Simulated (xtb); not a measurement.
**CH4F2OTi (SMILES [CH3][Ti]([OH])([F])[F]) at GFN2-xTB**

Aim: the vertical ionisation energy of CH4F2OTi at GFN2-xTB, from 2 runs. 

Program for the calculation: xtb 6.7.1.

3 further runs of the same task are left out: 1 that didn't finish, 2 set aside as unsound or not needed.

**1. The system as given**

CH4F2OTi has 9 atoms, charge 0, and is taken as a singlet. SMILES: `[CH3][Ti]([OH])([F])[F]`. Geometry: optimised at GFN2-xTB. This is one conformer, not always the lowest.

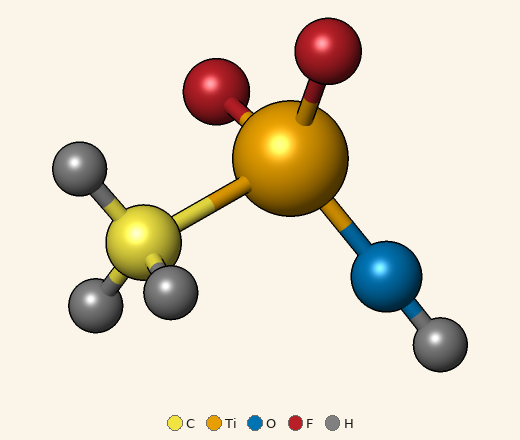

The structure, seen from a chosen angle (carbon yellow, titanium amber, oxygen blue, fluorine red, hydrogen grey).

**2. Energy and gradient at GFN2-xTB**

The input, start.xyz:

```xyz
9
start
C     -1.12390     0.33783    -0.27449
Ti     0.88423    -0.12842    -0.22246
O      1.08902    -0.68916     1.34979
F      0.96362    -1.24834    -1.52646
F      1.55678     1.39312    -0.66130
H     -1.40608     1.05785     0.50236
H     -1.31513     0.79141    -1.25813
H     -1.75104    -0.55630    -0.17513
H      1.19089    -1.00420     2.24862
```

Run with:

```
xtb --grad --gfn 2 --json -- start.xyz > run.log 2> xtb.err
```

The log of the run:

```text
* xtb version 6.7.1
[...]
          :  # basis functions                  30          :
[...]
          :  # electrons                        32          :
[...]
          :  Hamiltonian                  GFN2-xTB          :
[...]
          :  net charge                          0          :
          :  unpaired electrons                  0          :
[...]
   *** convergence criteria satisfied after 12 iterations ***
[...]
         ::                     SUMMARY                     ::
         :::::::::::::::::::::::::::::::::::::::::::::::::::::
         :: total energy             -19.537022142272 Eh    ::
         :: gradient norm              0.000603890069 Eh/a0 ::
         :: HOMO-LUMO gap              3.222936312697 eV    ::
         ::.................................................::
         :: SCC energy               -19.651201783933 Eh    ::
         :: -> isotropic ES            0.087719370829 Eh    ::
         :: -> anisotropic ES          0.000318898334 Eh    ::
         :: -> anisotropic XC         -0.000625319644 Eh    ::
         :: -> dispersion             -0.003618092363 Eh    ::
         :: repulsion energy           0.114179641661 Eh    ::
         :: add. restraining           0.000000000000 Eh    ::
         :: total charge              -0.000000000000 e     ::
         :::::::::::::::::::::::::::::::::::::::::::::::::::::
[...]
        16        2.0000           -0.3956523             -10.7662 (HOMO)
        17                         -0.2772116              -7.5433 (LUMO)
[...]
     #   Z          covCN         q      C6AA      α(0)
     1   6 C        3.601    -0.275    26.855     7.495
     2  22 Ti       2.890     1.106   102.012    24.664
     3   8 O        1.533    -0.589    24.993     6.744
     4   9 F        0.664    -0.415    13.733     4.374
     5   9 F        0.664    -0.415    13.733     4.374
     6   1 H        0.924     0.085     1.928     2.171
     7   1 H        0.925     0.091     1.871     2.139
     8   1 H        0.924     0.086     1.920     2.167
     9   1 H        0.807     0.327     0.646     1.262
[...]
     #   Z sym  total        # sym  WBO       # sym  WBO       # sym  WBO
 ---------------------------------------------------------------------------
     1   6 C    3.914 --     2 Ti   1.055     6 H    0.919     8 H    0.918
                             7 H    0.911
     2  22 Ti   4.323 --     3 O    1.150     1 C    1.055     4 F    0.930
                             5 F    0.930
     3   8 O    2.108 --     2 Ti   1.150     9 H    0.843
     4   9 F    1.028 --     2 Ti   0.930
     5   9 F    1.028 --     2 Ti   0.930
     6   1 H    0.993 --     1 C    0.919
     7   1 H    0.992 --     1 C    0.911
     8   1 H    0.993 --     1 C    0.918
     9   1 H    0.893 --     3 O    0.843
 ---------------------------------------------------------------------------
[...]
molecular dipole:
                 x           y           z       tot (Debye)
 q only:       -0.755      -0.195       1.116
   full:       -0.178      -0.371       1.257       3.362
molecular quadrupole (traceless):
[...]
          | TOTAL ENERGY              -19.537022142272 Eh   |
          | GRADIENT NORM               0.000603890069 Eh/α |
          | HOMO-LUMO GAP               3.222936312697 eV   |
           -------------------------------------------------
[...]
```

Standard error:

```text
normal termination of xtb
```

Run time: 0.034 s. Hardware: 1 thread of Intel Xeon 6975P-C (Granite Rapids), shared host.

**3. The doublet cation at the same level**

start.xyz, as its differences from that of step 2:

```diff
@@ -1,3 +1,3 @@
 9
-start
+
 C     -1.12390     0.33783    -0.27449
```

Run with:

```
xtb --norestart -c 1 -u 1 --grad -- start.xyz > start.out 2> xtb.err
```

The log of the run:

```text
* xtb version 6.7.1
[...]
          :  # basis functions                  30          :
[...]
          :  # electrons                        31          :
[...]
          :  Hamiltonian                  GFN2-xTB          :
[...]
          :  net charge                          1          :
          :  unpaired electrons                  1          :
[...]
   *** convergence criteria satisfied after 14 iterations ***
[...]
         ::                     SUMMARY                     ::
         :::::::::::::::::::::::::::::::::::::::::::::::::::::
         :: total energy             -19.007001867586 Eh    ::
         :: gradient norm              0.058808172472 Eh/a0 ::
         :: HOMO-LUMO gap              4.133091425478 eV    ::
         ::.................................................::
         :: SCC energy               -19.121181509247 Eh    ::
         :: -> isotropic ES            0.176878793737 Eh    ::
         :: -> anisotropic ES         -0.010387809141 Eh    ::
         :: -> anisotropic XC          0.002256501054 Eh    ::
         :: -> dispersion             -0.003078806865 Eh    ::
         :: repulsion energy           0.114179641661 Eh    ::
         :: add. restraining           0.000000000000 Eh    ::
         :: total charge               1.000000000012 e     ::
         :::::::::::::::::::::::::::::::::::::::::::::::::::::
[...]
        16        1.0001           -0.6626507             -18.0316 (HOMO)
        17                         -0.5107624             -13.8986 (LUMO)
[...]
     #   Z          covCN         q      C6AA      α(0)
     1   6 C        3.601    -0.174    24.560     7.168
     2  22 Ti       2.890     1.291    99.925    24.410
     3   8 O        1.533    -0.518    23.388     6.524
     4   9 F        0.664    -0.312    12.477     4.169
     5   9 F        0.664    -0.312    12.478     4.170
     6   1 H        0.924     0.206     1.067     1.615
     7   1 H        0.925     0.211     1.044     1.598
     8   1 H        0.924     0.207     1.064     1.613
     9   1 H        0.807     0.401     0.483     1.091
[...]
     #   Z sym  total        # sym  WBO       # sym  WBO       # sym  WBO
 ---------------------------------------------------------------------------
     1   6 C    3.576 --     6 H    0.886     8 H    0.885     7 H    0.877
                             2 Ti   0.662
     2  22 Ti   4.144 --     3 O    1.278     5 F    0.989     4 F    0.989
                             1 C    0.662
     3   8 O    2.268 --     2 Ti   1.278     9 H    0.791
     4   9 F    1.191 --     2 Ti   0.989
     5   9 F    1.191 --     2 Ti   0.989
     6   1 H    0.957 --     1 C    0.886
     7   1 H    0.955 --     1 C    0.877
     8   1 H    0.957 --     1 C    0.885
     9   1 H    0.839 --     3 O    0.791
 ---------------------------------------------------------------------------
[...]
molecular dipole:
                 x           y           z       tot (Debye)
 q only:       -0.882      -0.084       0.842
   full:       -0.444      -0.202       0.905       2.612
molecular quadrupole (traceless):
[...]
          | TOTAL ENERGY              -19.007001867586 Eh   |
          | GRADIENT NORM               0.058808172472 Eh/α |
          | HOMO-LUMO GAP               4.133091425478 eV   |
           -------------------------------------------------
[...]
```

Standard error:

```text
normal termination of xtb
```

It took 0.03 s on 1 thread of Intel Xeon 6975P-C (Granite Rapids), shared host.

**4. Results**

At GFN2-xTB:

| quantity | value |
| --- | --- |
| singlet CH4F2OTi: total energy | -19.53702 Eh |
| singlet CH4F2OTi: dipole moment | 3.36 D |
| singlet CH4F2OTi: HOMO energy | -10.77 eV |
| singlet CH4F2OTi: LUMO energy | -7.54 eV |
| singlet CH4F2OTi: HOMO–LUMO gap | 3.22 eV |
| singlet CH4F2OTi: dispersion energy | -9.50 kJ/mol |
| singlet CH4F2OTi: largest force on an atom | 0.020 eV/Å |
| singlet CH4F2OTi: mean polarisability (D4 model) | 55.4 bohr³ |
| doublet cation: total energy | -19.00700 Eh |
| doublet cation: HOMO energy (partly filled) | -18.03 eV |
| doublet cation: LUMO energy | -13.90 eV |
| doublet cation: dispersion energy | -8.08 kJ/mol |
| doublet cation: largest force on an atom | 1.976 eV/Å |
| doublet cation: mean polarisability (D4 model) | 52.4 bohr³ |
| vertical ionisation energy (to the doublet cation) | 14.423 eV |

**Reading.** Removing an electron at fixed nuclei costs 14.42 eV (1392 kJ/mol). xTB total energies overstate such differences by several eV unless an empirical shift is taken off; none is applied here. Mulliken charges (singlet CH4F2OTi) run from -0.59 on O3 to +1.11 on Ti2.
